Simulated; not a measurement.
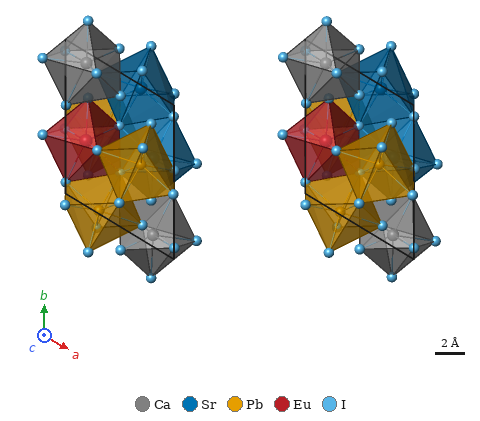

Two geometries of crystalline Sr2Ca2EuPb3I16 (a generated structure, set up in P1), drawn at one scale. One is the start of a relaxation, the other its converged end. Style: polyhedral. Shown: the cell of the calculation, along the c axis.

Method: DFT PBEsol+U, scalar-relativistic, plane waves, PAW. Set-up: plane-wave cutoff 420 eV; k-point mesh 2 × 2 × 2; occupations gaussian; smearing width 0.02 eV; U Eu 6.0 eV; collinear spin; cell and atoms relaxed; force threshold 0.03 eV/Å; at most 45 steps.

Q: Which geometry has the lower energy?

A: The right one is the relaxed one. An I atom moves most relative to the cell: 0.16 Å along [1 3 2]. Largest moves by element: I 0.16 Å, Pb 0.15 Å, Sr 0.10 Å, Eu 0.06 Å, Ca 0.05 Å. The drawn cell changes at constant volume: a 10.026 → 10.033 Å (+0.1 %), b 11.014 → 11.006 Å (−0.1 %), c 11.014 → 11.031 Å (+0.2 %), β 115.7° → 115.8°. Among the contacts that change: I–Pb 3.325 → 3.501 Å, Ca–I 3.343 → 3.174 Å, I–Pb 3.348 → 3.199 Å, I–Pb 3.286 → 3.165 Å. Among the angles between lasting bonds that change: Pb–I–Ca 97.1° → 101.0°, Sr–I–Pb 142.9° → 139.4°, Sr–I–Pb 93.9° → 90.7°. After 3 accepted moves (4 points after the start) the energy has fallen by 0.169 eV per cell of the calculation. The largest force component goes from 0.28 to 0.018 eV/Å. Pressure: −0.05 GPa at the start and 0.01 GPa at the end. At 1 point the geometry stayed and the basis and grid were re-selected for the new cell (energy shift of less than 0.05 meV per cell of the calculation at most each time). The run took 4.7 min on 8 threads of Arm Neoverse V2, with other jobs on the host, peak memory 7.9 GiB.
